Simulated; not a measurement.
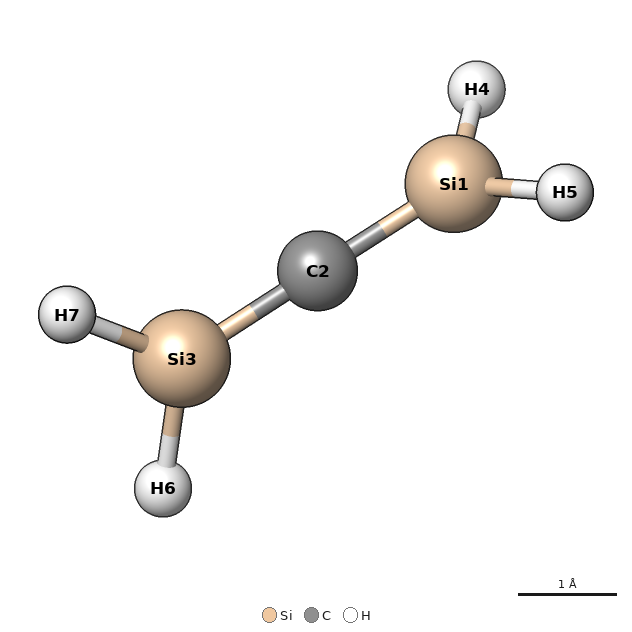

Orthographic view with a scale bar. The computed structure is the end point of a PBE0-D4/def2-TZVP optimisation. No frequency run is at hand to confirm it as a minimum.

Write Cartesian coordinates in Å in the frame of the picture: x to the right, y up, z towards the viewer, origin at the mean of the atomic positions.

```xyz
7
CH4Si2
Si   1.40   0.90  -0.17
C    0.00   0.00  -0.01
Si  -1.40  -0.90   0.17
H    1.64   1.87  -1.26
H    2.54   0.81   0.77
H   -1.59  -2.24  -0.44
H   -2.58  -0.45   0.94
```

Cost: the PBE0-D4/def2-TZVP run behind this (7 atoms in its input) took 11 s (wall time) on 2 threads of Arm Neoverse V1. The host was shared, and the program was a development build.
